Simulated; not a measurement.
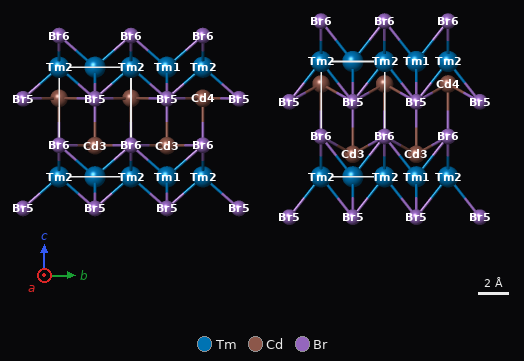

Two geometries of crystalline TmCdBr (a generated structure, set up in P4/nmm) (coarse preliminary run), drawn at one scale. One is the start of a relaxation, the other its converged end. Style: ball-and-stick. Shown: the cell of the calculation, repeated 1 × 2 × 1 with one cell outlined, along the a axis.

All numbers below come from an electronic-structure code, DFT PBE, scalar-relativistic, plane waves, PAW; 4f electrons in the core of a trivalent norm-conserving potential. Set-up: plane-wave cutoff 690 eV; k-point mesh 4 × 4 × 2; occupations gaussian; smearing width 0.1 eV; no spin polarisation; cell and atoms relaxed; force threshold 0.04 eV/Å; at most 70 steps.

> Which geometry has the lower energy?

The left one is the relaxed one. The largest moves relative to the cell, 0.65 Å, are those of Cd3 and Cd4. Cd3 goes along +c. Largest moves by element: Cd 0.65 Å, Br 0.46 Å. Tm stays in place. Cell: a = b 4.274 → 4.841 Å (+13.3 %), c 7.761 → 7.377 Å (−4.9 %). Volume +21.9 %. Near-neighbour distances that change, for instance: Tm1–Cd3 2.619 → 3.200 Å, Tm1–Tm2 3.022 → 3.423 Å, Cd3–Br5 3.531 → 3.158 Å, Tm1–Br5 3.456 → 3.221 Å. Bond angles that change, for instance: Tm1–Br6–Tm1 76.4° → 97.4°, Br5–Tm2–Br5 76.4° → 97.4°, Br5–Tm2–Br6 128.1° → 115.8°. The space group stays P4/nmm (No. 129). The energy falls by 5.413 eV per cell of the calculation in 7 accepted moves (9 points after the start). The largest force component goes from 5.6 to 0.012 eV/Å. Pressure: 22.35 GPa at the start and 0.07 GPa at the end. At 2 points the geometry stayed and the basis and grid were re-selected for the new cell (energy shift of 96.0 meV per cell of the calculation at most each time). The run took 95 s on 1 thread of Arm Neoverse V2, with other jobs on the host, peak memory 0.56 GiB.

Limits of the set-up: the k-point mesh is coarse for a cell with partly filled bands.
